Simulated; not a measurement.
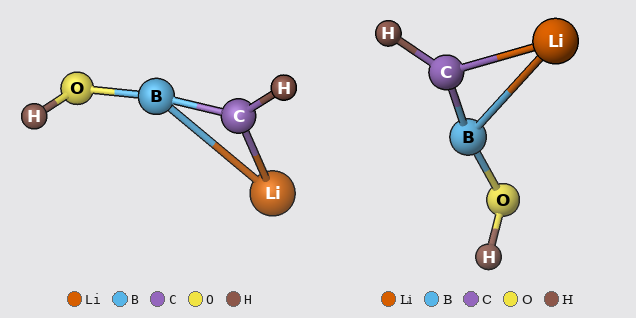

Both panels show the same species.

Computed geometry: PBE-D4/def2-SVP optimisation. No frequency run is at hand to confirm it as a minimum.

Description:

It has 6 atoms: 1 carbon, 2 hydrogen, 1 boron, 1 lithium and 1 oxygen (CH₂BLiO). This geometry has C1 symmetry. Coordination, clear cases only: 1 C trigonal planar; 1 O bent.

The calculation behind this (6 atoms in its input) took 48 s (wall time) on 2 threads of Arm Neoverse N1. The host was shared, and the program was a development build.
